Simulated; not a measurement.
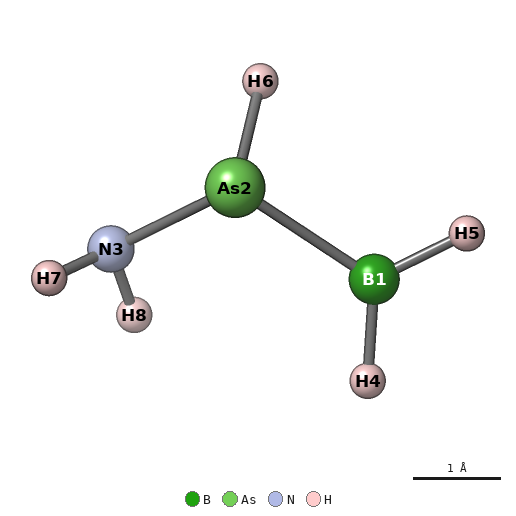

Orthographic view. Distant atoms are faded towards the background colour. Computed geometry: PBE0-D4/def2-TZVP optimisation.

Write a Z-matrix (Å, degrees) in the order of the atom numbers, with these reference atoms: 2 to 1; 3 to 2, 1; 4 to 1, 2, 3; 5 to 1, 4, 2; 6 to 2, 3, 1; 7 to 3, 2, 6; 8 to 3, 7, 2.

```
B  
As   1   1.972
N    2   1.855   1   107.5
H    1   1.195   2   121.3   3   -33.5
H    1   1.194   4   120.5   2   171.4
H    2   1.518   3    99.7   1   101.9
H    3   1.010   2   110.2   6  -138.8
H    3   1.011   7   108.6   2   124.3
```

Cost: the PBE0-D4/def2-TZVP relaxation behind this (8 atoms in its input) took 18 s of wall time on 2 threads of Arm Neoverse V2. The host was shared, so the time is rough. The program was a development build.
